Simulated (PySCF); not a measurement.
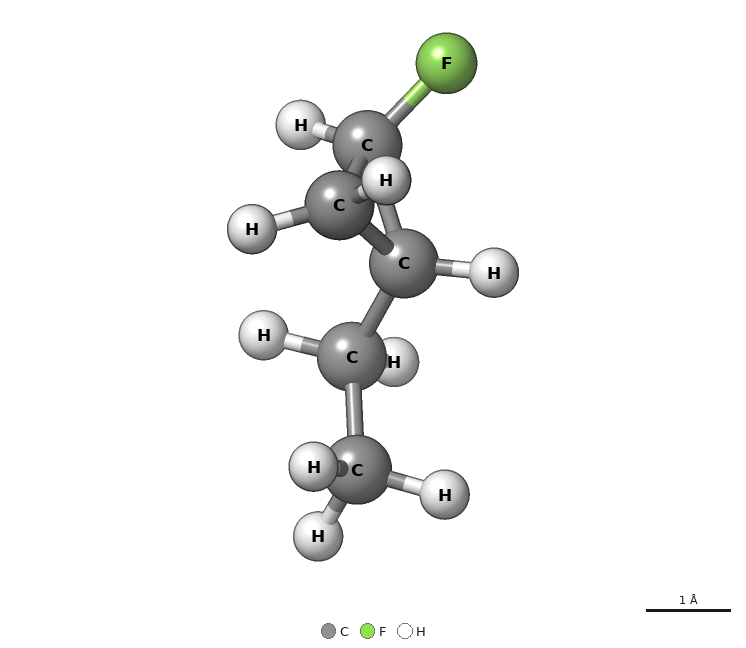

Source: calculation with PySCF.

> What is the molecular formula?

C₅H₉F, 15 atoms: 5 carbon, 9 hydrogen and 1 fluorine.

> Count the bonded pairs by element.

9 C–H, 5 C–C, 1 C–F.

> What is the point group of this geometry?

C1.

> Write the SMILES.

CC[C@@H]1C[C@H]1F

> Does it have rings?

Independent rings (smallest set): 1 of 3 members.

Timing: the PBE0-D3(BJ)/def2-SVP geometry optimisation behind this (15 atoms in its input) took 29 s on one thread (processor not recorded).
